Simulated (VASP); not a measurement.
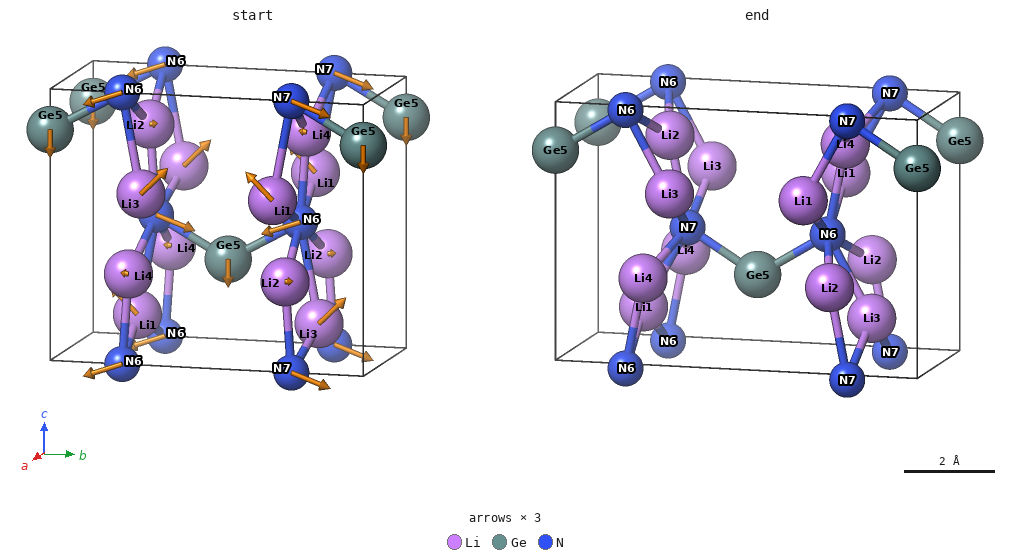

The structure of solid Li4GeN2 (a generated structure, set up in Imm2) before (left) and after (right) a relaxation, at one scale. The orange arrows give the displacements (the part carried along by the change of the cell is left out), 3 times their true length.

A ball-and-stick model of the conventional cell (2 times the calculation's cell), seen slightly off an axis. Lengths and directions refer to the drawn axes.

The run lets cell and atoms move.

These are results of VASP, Kohn-Sham DFT of a periodic cell, PBE, VASP PAW PBE potentials, recommended, not measurements.

Input
```
ALGO = Fast
EDIFF = 1E-4
EDIFFG = -0.08
ENCUT = 520
GGA = PE
IBRION = 2
ISIF = 3
ISMEAR = 0
LASPH = True
LCHARG = False
LREAL = False
LWAVE = False
NELM = 60
NSW = 24
PREC = Normal
SIGMA = 0.15
```

Launched with:
```bash
cat potpaw_PBE.64/Li_sv/POTCAR potpaw_PBE.64/Ge_d/POTCAR potpaw_PBE.64/N/POTCAR > POTCAR
mpirun -np 1 vasp_std > vasp.out
```

Summarise the run.

The relaxation stopped without meeting its thresholds, so the last structure isn't shown to be converged. Over 23 geometry steps the energy falls by 120 meV per atom. The largest force component goes from 1.2 to 0.53 eV/Å. The pressure goes from 4.74 to −1.30 GPa. The largest moves relative to the cell, 0.33 Å, are those of N6 and N7. N6 goes along [0 −2 −1]. Largest moves by element: N 0.33 Å, Li 0.30 Å, Ge 0.22 Å. The volume changes by +9.1 %, with a 3.600 → 3.573 Å (−0.7 %), b 7.300 → 8.431 Å (+15.5 %), c 6.200 → 5.901 Å (−4.8 %). Some distances before and after: Li1–N7 2.335 → 2.128 Å, Li1–Li2 1.864 → 2.050 Å, Li1–N6 1.978 → 2.092 Å, Li1–Li4 2.216 → 2.102 Å. Bond angles that change, for instance: N7–Li3–N7 131.1° → 117.3°, N6–Ge5–N7 122.0° → 117.2°, N6–Li3–N7 112.7° → 116.0°. The space group stays Imm2 (No. 44).

Run time: the PBE cell relaxation behind this (7 atoms in its input) lasted 8.4 min of wall time on one MPI rank of Intel Xeon 6975P-C (Granite Rapids). The host was shared with other jobs.
